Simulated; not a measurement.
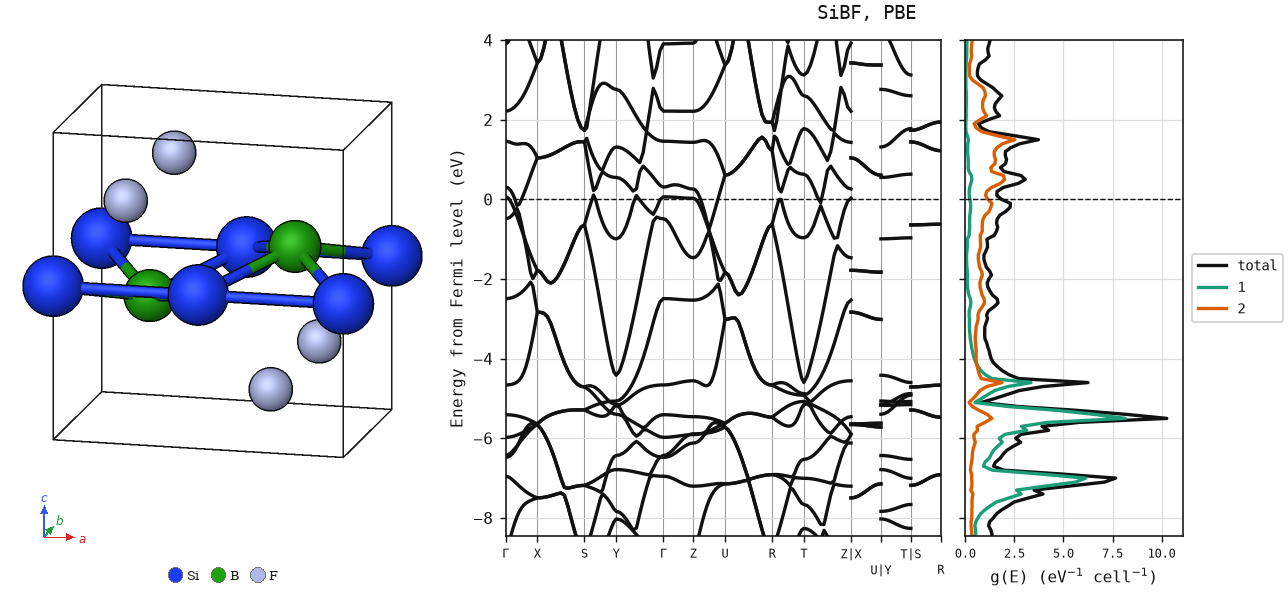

Band structure and density of states, beside the structure. Energies are counted from the Fermi level. The partial curves are projected on Löwdin-orthogonalised atomic shells.

System: SiBF, space group Pmma (No. 51), 6 atoms in the cell; a = 4.92 Å, b = 3.31 Å, c = 5.22 Å, α = 90.00°, β = 90.00°, γ = 90.00°.

Level of theory: DFT PBE, scalar-relativistic, plane waves, PAW, no spin polarisation, 8×12×8 k mesh, 420 eV cutoff.

Question: Assign each number in the legend. The candidates: B, F.

Answer: 1 is F; 2 is B.

Question: Is there a gap at the Fermi level?

Answer: A metal: 2 bands cross the Fermi level along this path.

The structure is an invented one, so it need not be a known or stable phase.

Timing: the PBE single point behind this (6 atoms in its input) took 2 min of wall time on one thread of Arm Neoverse V1, with a peak memory of 0.67 GiB. The host was shared with other jobs. The program was a development build.
